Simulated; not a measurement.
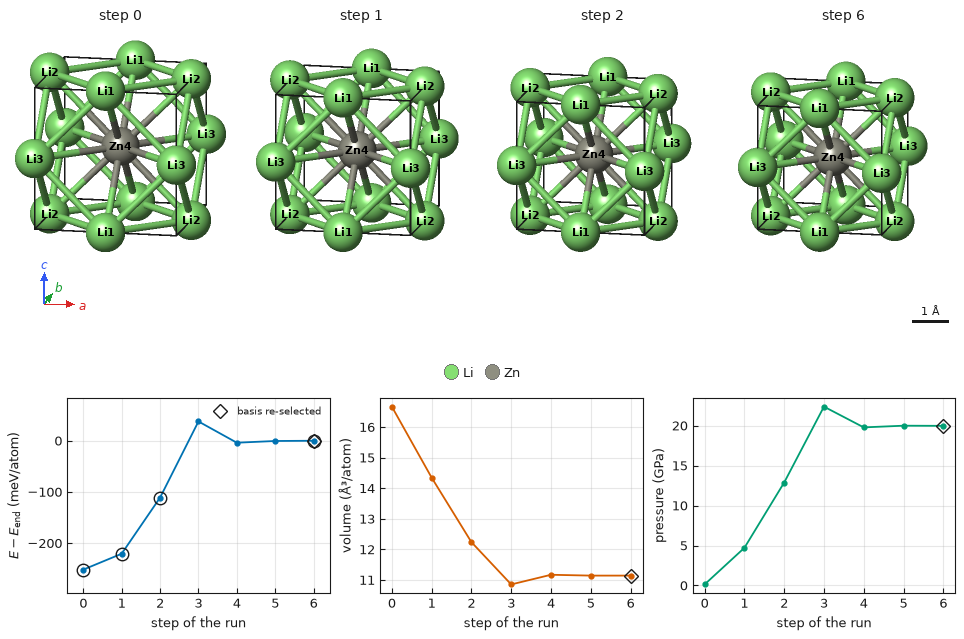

Frames of a relaxation of crystalline Li₃Zn (a generated structure, set up in Pm-3m), marked on the history of the run. The picture is a ball-and-stick view of the cell of the calculation, seen slightly off an axis.

The run lets cell and atoms move.

Method: Kohn-Sham DFT of a periodic cell, PBE, built-in PAW.

Input file:
```yaml
crystal:
  lattice:
    - [4.05496, 0.0, 0.0]
    - [0.0, 4.05496, 0.0]
    - [0.0, 0.0, 4.05496]
  atoms:
    - { symbol: Li, position: [0.5, 0.0, 0.0] }
    - { symbol: Li, position: [0.0, 0.5, 0.0] }
    - { symbol: Li, position: [0.0, 0.0, 0.5] }
    - { symbol: Zn, position: [0.5, 0.5, 0.5] }
hamiltonian:
  xc: pbe
  pseudopotentials: { kind: paw }
kpoints:
  mp_grid: { grid: [5, 5, 5] }
scf:
  occupations: { method: fermi_dirac, width: 0.05 }
output:
  forces: true
  stress: true
  eigenvalues: true
relax:
  f_tol: 0.01
  max_steps: 40
  cell: { stress_tol: 0.05, p_target: 20.0 }
```

Launched with:
```bash
dft run input.yaml --threads 2 --pin off --max-ram 5632MiB --backend cpu --events-out ev --progress --plain --runs-dir out
```

What happens along the run?

Answer. After 5 accepted moves (6 points after the start) the energy has risen by 252 meV per atom. With the target pressure of 20 GPa, the enthalpy E + pV changes by −438 meV per atom. All forces vanish by symmetry, so only the cell relaxes. The pressure goes from 0.13 to 19.97 GPa. At 1 point the geometry stayed and the basis and grid were re-selected for the new cell (energy shift of 0.4 meV per atom at most each time). The atoms keep their places relative to the cell (all moves are under 0.005 Å). Cell: a = b = c 4.055 → 3.546 Å (−12.6 %). Volume −33.1 %. Near-neighbour distances that change, for instance: Li1–Li2 2.867 → 2.507 Å, Li1–Zn4 2.867 → 2.507 Å. The space group stays Pm-3m (No. 221). From step 0 to 1: volume −13.9 %, energy +31.1 meV per atom. From step 1 to 2: volume −14.7 %, energy +110 meV per atom. From step 2 to 6: volume −8.9 %, energy +111 meV per atom.

```
step  E − E(0), meV/atom  pressure, GPa  volume, Å³/atom                      note
   0                0.00           0.13           16.669                          
   1               31.07           4.71           14.348                          
   2              140.60          12.88           12.239                          
   3              289.30          22.38           10.856                          
   4              247.79          19.78           11.172                          
   5              251.16          19.99           11.145                          
   6              251.61          19.97           11.145  same geometry, new basis
```

The PBE cell relaxation behind this (4 atoms in its input) took 3.9 s on 2 threads of Arm Neoverse V1, with a peak memory of 0.31 GiB. The host was shared with other jobs. The program was a development build.
